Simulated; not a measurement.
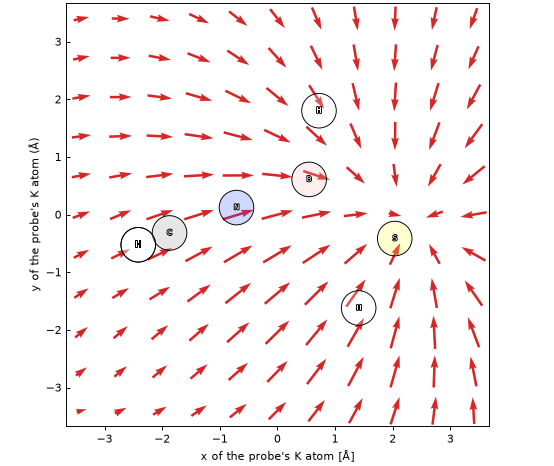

CH₄BNS (SMILES C=NBS) with the probe K+. 
- The probe is moved over a plane parallel to the molecule's main plane, 3.64 Å above it.
- Coordinates scanned: (1) x of the probe's K atom; (2) y of the probe's K atom.
- Nothing is relaxed (molecule and probe rigid).
- The scan uses an 11 × 11 grid.
- Points are written as (first, second).
- The calculation used RKS SPW92 (LDA)/def2-TZVP.

The picture shows arrows along the force (downhill), their lengths compressed, labelled circles for the molecule's atoms, projected on the plane.

### The arrows alone are given. Where is the energy lowest?

The arrows converge at about (2.29 Å, −0.08 Å) (read from the interpolated surface).

The energy map of the same scan:

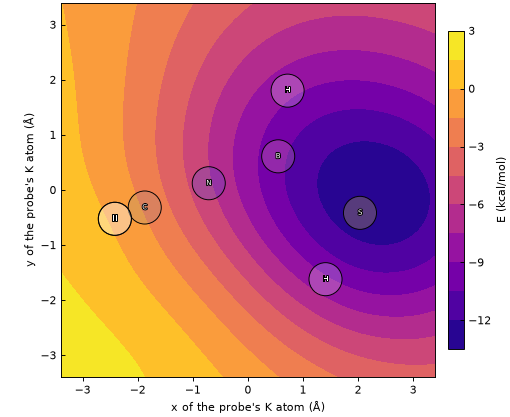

Energies are in kcal/mol, from molecule and probe far apart, each relaxed in its own basis (no counterpoise correction); between grid points the surface is interpolated.

The run behind this (9 atoms in its input) needed 10 min of wall time on one thread of Arm Neoverse V2. The command was `dft run input.yaml --threads 1 --pin off --max-ram 2560MiB --backend cpu --events-out ev --progress --plain --runs-dir out`. The host was shared, and the program was a development build.
